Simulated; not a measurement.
# The potential across Li/Y(0001)

A slab of Li/Y(0001) between vacuum on both sides (PBE-D3(BJ), 5 × 5 k-points in the plane). The curve is the electrostatic potential energy of an electron, averaged over planes parallel to the surface; zero is the Fermi level.

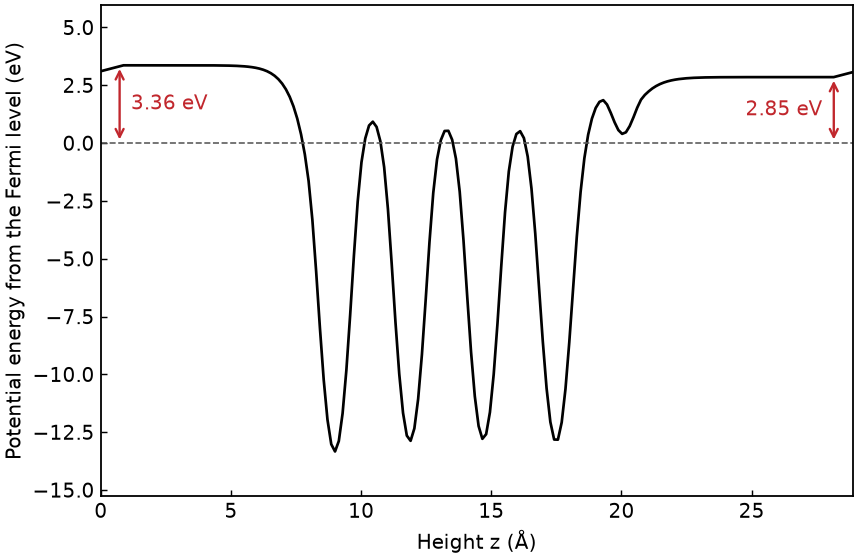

Away from the slab the potential is flat, and its height above the Fermi level is the work function: 2.85 eV on the upper face and 3.36 eV on the lower one. The difference of 0.51 eV is the step that the slab's dipole makes between its two sides. The kink at the cell's edge is the counter-step of the dipole correction. There is one Li atom to 23.1 Å² of surface. Li sits on the upper face alone, in hcp hollows; whether it would rather sit elsewhere isn't told here. The lower face is bare. Near the atoms the curve depends on how their cores are smoothed; only its flat parts count here. With so few layers the work function can still change by about a tenth of an eV as the slab grows.

Values given without a source come from calculations.

Run time: 4.5 min on 4 threads of Arm Neoverse V2, shared host (relaxation of atoms and DOS, PBE-D3(BJ), LiY8, 18 atoms, k-mesh 5×5×1, cutoff 420 eV).
